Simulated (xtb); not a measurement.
**Run report: BSiH$_{5}$SO, geometry relaxation (part 1 of 5)**

- system: BSiH$_{5}$SO
- method: GFN1-xTB (xtb 6.7.1 later snapshot)

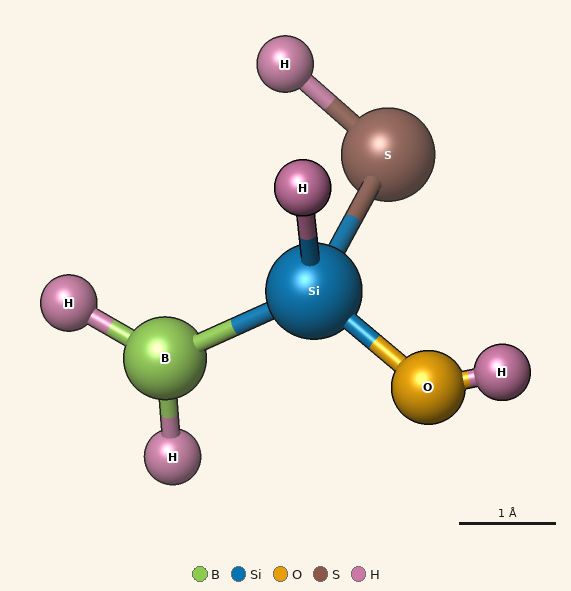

**Figure 1.** The starting structure (ball-and-stick view, seen at a tilt).

Input file (mol.xyz):
```
9
start
B     -0.43196000     1.51105000     0.07929000
Si     0.41940000    -0.17580000     0.31440000
O      0.23842000    -0.92496000     1.71082000
S     -0.68175000    -1.43038000    -1.25953000
H     -0.28961000     2.23768000    -0.82939000
H     -1.39536000     1.79416000     0.75399000
H      1.92031000    -0.43440000    -0.21198000
H      0.25198000    -1.69854000     1.85476000
H     -0.08390000    -0.76410000    -2.38314000
```

Launch command:
```bash
xtb mol.xyz --gfn 1 --opt normal --chrg 0 > run.log 2> xtb.err
```

Output:
```
* xtb version 6.7.1
   ID    Z sym.   atoms
    1    5 B      1
    2   14 Si     2
    3    8 O      3
    4   16 S      4
    5    1 H      5-9

           -------------------------------------------------
          |                Calculation Setup                |
           -------------------------------------------------

          program call               : xtb mol.xyz --gfn 1 --opt normal --chrg 0
          coordinate file            : mol.xyz
          omp threads                :                     1

           -------------------------------------------------
          |                 G F N 1 - x T B                 |
           -------------------------------------------------

      * Hamiltonian:
        H0-scaling (s, p, d)           1.850000    2.250000    2.000000
        zeta-weighting                 0.000000
      * Dispersion:
        s8                             2.400000
        a1                             0.630000
        a2                             5.000000
        s9                             0.000000
      * Repulsion:
        kExp                           1.500000
        rExp                           1.000000
      * Coulomb:
        alpha                          2.000000
        third order                    atomic
        anisotropic                    false
      * Halogen bond correction:
        rad-scale                      1.300000
        damping                        0.440000

          ...................................................
          :                      SETUP                      :
          :.................................................:
          :  # basis functions                  38          :
          :  # atomic orbitals                  36          :
          :  # shells                           20          :
          :  # electrons                        24          :
          :  # halogen bonds                     0          :
          :  max. iterations                   250          :
          :  Hamiltonian                  GFN1-xTB          :
          :  restarted?                      false          :
          :  GBSA solvation                  false          :
          :  PC potential                    false          :
          :  electronic temp.          300.0000000     K    :
          :  accuracy                    1.0000000          :
          :  -> integral cutoff          0.2500000E+02      :
          :  -> integral neglect         0.1000000E-07      :
          :  -> SCF convergence          0.1000000E-05 Eh   :
          :  -> wf. convergence          0.2000000E-04 e    :
          :  Broyden damping             0.4000000          :
          :  net charge                          0          :
          :  unpaired electrons                  0          :
          ...................................................

 iter      E             dE          RMSdq      gap      omega  full diag
   1    -14.5007768 -0.145008E+02  0.675E+00    2.71       0.0  T
   2    -14.5180455 -0.172687E-01  0.395E+00    2.71       1.0  T
   3    -14.5138039  0.424158E-02  0.993E-01    2.25       1.0  T
   4    -14.5202583 -0.645442E-02  0.317E-01    2.56       1.0  T
   5    -14.5207377 -0.479348E-03  0.787E-02    2.54       1.0  T
   6    -14.5207697 -0.320452E-04  0.246E-02    2.54       1.4  T
   7    -14.5207712 -0.144735E-05  0.357E-03    2.55       9.3  T
   8    -14.5207712 -0.327244E-07  0.118E-03    2.55      28.2  T
   9    -14.5207712 -0.741654E-08  0.154E-04    2.55     216.9  T
  10    -14.5207712 -0.571454E-10  0.473E-05    2.55     705.4  T

   *** convergence criteria satisfied after 10 iterations ***

         #    Occupation            Energy/Eh            Energy/eV
      -------------------------------------------------------------
         1        2.0000           -0.8316096             -22.6292
       ...           ...                  ...                  ...
         6        2.0000           -0.5515099             -15.0073
         7        2.0000           -0.5043755             -13.7248
         8        2.0000           -0.5016226             -13.6498
         9        2.0000           -0.4536310             -12.3439
        10        2.0000           -0.4297399             -11.6938
        11        2.0000           -0.4131218             -11.2416
        12        2.0000           -0.3959357             -10.7740 (HOMO)
        13                         -0.3023634              -8.2277 (LUMO)
        14                         -0.1530298              -4.1642
        15                         -0.1412374              -3.8433
        16                         -0.1300872              -3.5399
        17                         -0.0986148              -2.6834
       ...                                ...                  ...
        36                          1.3828032              37.6280
      -------------------------------------------------------------
                  HL-Gap            0.0935723 Eh            2.5462 eV
             Fermi-level           -0.3491496 Eh           -9.5008 eV

 SCC (total)                   0 d,  0 h,  0 min,  0.006 sec
 SCC setup                      ...        0 min,  0.000 sec (  0.986%)
 Dispersion                     ...        0 min,  0.000 sec (  0.397%)
 classical contributions        ...        0 min,  0.000 sec (  0.087%)
 integral evaluation            ...        0 min,  0.001 sec ( 23.254%)
 iterations                     ...        0 min,  0.002 sec ( 35.926%)
 molecular gradient             ...        0 min,  0.002 sec ( 37.561%)
 printout                       ...        0 min,  0.000 sec (  1.618%)

         :::::::::::::::::::::::::::::::::::::::::::::::::::::
         ::                     SUMMARY                     ::
         :::::::::::::::::::::::::::::::::::::::::::::::::::::
         :: total energy             -14.362564764824 Eh    ::
         :: gradient norm              0.446941675794 Eh/a0 ::
         :: HOMO-LUMO gap              2.546230988203 eV    ::
         ::.................................................::
         :: SCC energy               -14.520771196834 Eh    ::
         :: -> electrostatic           0.037582010135 Eh    ::
         :: repulsion energy           0.161262407756 Eh    ::
         :: dispersion energy         -0.003055975747 Eh    ::
         :: halogen bond corr.         0.000000000000 Eh    ::
         :: add. restraining           0.000000000000 Eh    ::
         :: total charge              -0.000000000000 e     ::
         :::::::::::::::::::::::::::::::::::::::::::::::::::::

      -----------------------------------------------------------
     |                   =====================                   |
     |                        A N C O P T                        |
     |                   =====================                   |
     |               Approximate Normal Coordinate               |
     |                Rational Function Optimizer                |
      -----------------------------------------------------------

          ...................................................
          :                      SETUP                      :
          :.................................................:
          :   optimization level            normal          :
          :   max. optcycles                   200          :
          :   ANC micro-cycles                  20          :
          :   degrees of freedom                21          :
          :.................................................:
          :   RF solver                   davidson          :
          :   write xtbopt.log                true          :
          :   linear?                        false          :
          :   energy convergence         0.5000000E-05 Eh   :
          :   grad. convergence          0.1000000E-02 Eh/α :
          :   maximum RF displ.          1.0000000          :
          :   Hlow (freq-cutoff)         0.1000000E-01      :
          :   Hmax (freq-cutoff)         5.0000000          :
          :   S6 in model hess.         20.0000000          :
          ...................................................

generating ANC from exact Hessian ...
Using Lindh-Hessian (1995)
 Shifting diagonal of input Hessian by    9.6884327749548835E-003
 Lowest  eigenvalues of input Hessian
    0.000000    0.000000    0.000000    0.000000    0.000000    0.000000
    0.010000    0.011219    0.011258    0.012632    0.013522    0.018413
    0.021854    0.026483    0.032104    0.051344    0.062637    0.100286
 Highest eigenvalues
    0.556813    0.587364    0.774192    0.898838    1.531134    2.347909

........................................................................
.............................. CYCLE    1 ..............................
........................................................................

 iter      E             dE          RMSdq      gap      omega  full diag
   1    -14.5207712 -0.145208E+02  0.740E-06    2.55       0.0  T
   2    -14.5207712 -0.387246E-12  0.440E-06    2.55    7576.7  T
   3    -14.5207712 -0.994760E-13  0.182E-06    2.55   18320.3  T
     SCC iter.                  ...        0 min,  0.001 sec
     gradient                   ...        0 min,  0.002 sec
 * total energy  :   -14.3625648 Eh     change       -0.2038192E-10 Eh
   gradient norm :     0.4469416 Eh/α   predicted     0.0000000E+00 (-100.00%)
   displ. norm   :     0.3690157 α      lambda       -0.1212118E+00
   maximum displ.:     0.2052557 α      in ANC's #13, #21, #15, ...

........................................................................
.............................. CYCLE    2 ..............................
........................................................................

 iter      E             dE          RMSdq      gap      omega  full diag
   1    -14.5194784 -0.145195E+02  0.409E-01    2.76       0.0  T
   2    -14.5203628 -0.884418E-03  0.234E-01    2.88       1.0  T
   3    -14.5205755 -0.212728E-03  0.121E-01    2.86       1.0  T
   4    -14.5205904 -0.148663E-04  0.238E-02    2.87       1.4  T
   5    -14.5205920 -0.159049E-05  0.112E-02    2.87       3.0  T
   6    -14.5205921 -0.114278E-06  0.133E-03    2.87      25.1  T
   7    -14.5205921 -0.466396E-08  0.371E-04    2.87      89.9  T
   8    -14.5205921 -0.267042E-09  0.532E-05    2.87     626.6  T
   9    -14.5205921 -0.881784E-11  0.115E-05    2.87    2895.6  T
     SCC iter.                  ...        0 min,  0.002 sec
     gradient                   ...        0 min,  0.002 sec
 * total energy  :   -14.4206048 Eh     change       -0.5804005E-01 Eh
   gradient norm :     0.0539003 Eh/α   predicted    -0.6885876E-01 (  18.64%)
   displ. norm   :     0.3113297 α      lambda       -0.8535702E-02
   maximum displ.:     0.2091809 α      in ANC's #5, #2, #15, ...

........................................................................
.............................. CYCLE    3 ..............................
........................................................................

 iter      E             dE          RMSdq      gap      omega  full diag
   1    -14.5255401 -0.145255E+02  0.117E-01    2.91       0.0  T
   2    -14.5256770 -0.136918E-03  0.600E-02    2.94       1.0  T
   3    -14.5256844 -0.740280E-05  0.219E-02    2.95       1.5  T
   4    -14.5256851 -0.653227E-06  0.952E-03    2.95       3.5  T
   5    -14.5256854 -0.301953E-06  0.375E-03    2.95       8.9  T
   6    -14.5256854 -0.294565E-08  0.695E-04    2.95      48.0  T
   7    -14.5256854 -0.129194E-08  0.572E-05    2.95     583.1  T
   8    -14.5256854 -0.754063E-11  0.123E-05    2.95    2712.9  T
     SCC iter.                  ...        0 min,  0.001 sec
     gradient                   ...        0 min,  0.002 sec
 * total energy  :   -14.4249773 Eh     change       -0.4372529E-02 Eh
   gradient norm :     0.0222707 Eh/α   predicted    -0.4681513E-02 (   7.07%)
   displ. norm   :     0.3179732 α      lambda       -0.2923000E-02
   maximum displ.:     0.2178609 α      in ANC's #3, #5, #1, ...

........................................................................
.............................. CYCLE    4 ..............................
........................................................................

 iter      E             dE          RMSdq      gap      omega  full diag
   1    -14.5306167 -0.145306E+02  0.824E-02    2.96       0.0  T
   2    -14.5306262 -0.955044E-05  0.466E-02    2.97       1.0  T
   3    -14.5306262  0.331381E-07  0.161E-02    2.97       2.1  T
   4    -14.5306274 -0.120148E-05  0.468E-03    2.97       7.1  T
   5    -14.5306275 -0.772891E-07  0.143E-03    2.97      23.4  T
   6    -14.5306275 -0.231476E-08  0.286E-04    2.97     116.7  T
   7    -14.5306275 -0.118661E-09  0.444E-05    2.97     751.0  T
   8    -14.5306275 -0.457057E-11  0.665E-06    2.97    5012.2  T
     SCC iter.                  ...        0 min,  0.001 sec
     gradient                   ...        0 min,  0.002 sec
 * total energy  :   -14.4253425 Eh     change       -0.3651871E-03 Eh
   gradient norm :     0.0304142 Eh/α   predicted    -0.1609261E-02 ( 340.67%)
   displ. norm   :     0.2019118 α      lambda       -0.2297941E-02
   maximum displ.:     0.1345307 α      in ANC's #3, #2, #5, ...

........................................................................
.............................. CYCLE    5 ..............................
........................................................................
```

Cost: the xtb run behind this (9 atoms in its input) needed 0.14 s (wall time) on one thread of Arm Neoverse V2. The host was shared with other jobs.
